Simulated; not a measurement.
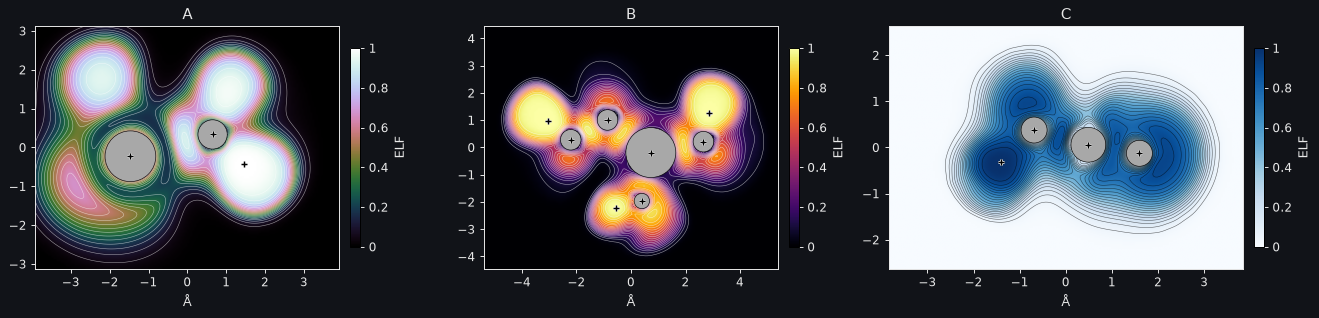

The electron localisation function of 3 systems, each on a plane through atoms (crosses mark nuclei in the plane; grey discs cover the cores).

These are results of isolated molecule in a Gaussian basis; Kohn-Sham density functional theory, functional PBE0, not measurements.

System 1: C3H9GaO (SMILES C[CH2][Ga]([CH3])[OH]), the plane of atoms C2, Ga4 and O5. Geometry: B3LYP-D3(BJ)/def2-SVP.

| atom | x (Å) | y (Å) | z (Å) |
| --- | --- | --- | --- |
| C | -0.0171 | -0.3427 | -2.3910 |
| C | 0.1729 | -0.1221 | -0.8865 |
| C | -0.3437 | 2.4710 | 1.5683 |
| Ga | -0.3644 | 1.6797 | -0.2359 |
| O | -0.9939 | 2.8301 | -1.4796 |
| H | 0.5710 | 0.3753 | -2.9868 |
| H | 0.2951 | -1.3531 | -2.7064 |
| H | -1.0717 | -0.2245 | -2.6916 |
| H | -0.3977 | -0.8679 | -0.3043 |
| H | 1.2280 | -0.2751 | -0.5967 |
| H | -1.3807 | 2.6241 | 1.9087 |
| H | 0.1773 | 1.8421 | 2.3051 |
| H | 0.1415 | 3.4589 | 1.5309 |
| H | -1.0292 | 2.4779 | -2.3776 |

System 2: CH4Sn (charge −1, doublet), the plane of atoms Sn2, C1 and H5. Geometry: B3LYP-D3(BJ)/def2-SVPD; core potentials replace the inner electrons of Sn; the highest occupied orbital lies above zero, a sign that basis and functional describe the outermost electron poorly.

```xyz
6

C    -1.2124    0.0329   -0.3977
Sn    0.3040    1.3166    0.5205
H     1.1188    0.0342    1.5016
H     1.5040    1.2469   -0.8307
H    -1.6354    0.2622   -1.3892
H    -1.9017   -0.5708    0.2149
```

System 3: CHO2 (SMILES O=[C+]O) (charge +1), the molecular plane. Geometry: B3LYP-D3(BJ)/6-311G**.

```csv
atom,x (Å),y (Å),z (Å)
C,0.8009,0.1788,2.4619
O,0.7545,-0.9102,2.1935
O,0.7504,1.3757,2.6859
H,1.4296,1.8109,3.2558
```

> Match each panel to its system.

Panel A is system 2, CH4Sn: the plane holds C, Sn and H. C–Sn (2.19 Å): the ELF peaks at about 0.90 in the valence shell of C, 0.7 Å from its nucleus, and drops to about 0.20 between the two atoms. Panel B is system 1, C3H9GaO: the plane holds C, Ga, O and H. C–C (1.53 Å): the ELF peaks at about 0.95 between the atoms; a covalent bond. Panel C is system 3, CHO2: the plane holds C, O and H. C–O (1.12 Å): the ELF peaks at about 0.85 between the atoms: a multiple bond.

Cost: 3 timed runs behind this (inputs of 4 to 14 atoms) took 1.5 to 4.8 s of wall time each, on 1 to 2 threads of Intel Xeon 6975P-C (Granite Rapids) or Intel Xeon Platinum 8488C (Sapphire Rapids). Launch command of the longest: `dft run input.yaml --threads 2 --pin off --max-ram 4350MiB --events-out events.jsonl --progress --plain --runs-dir runs`. The hosts were shared, and the program was a development build.
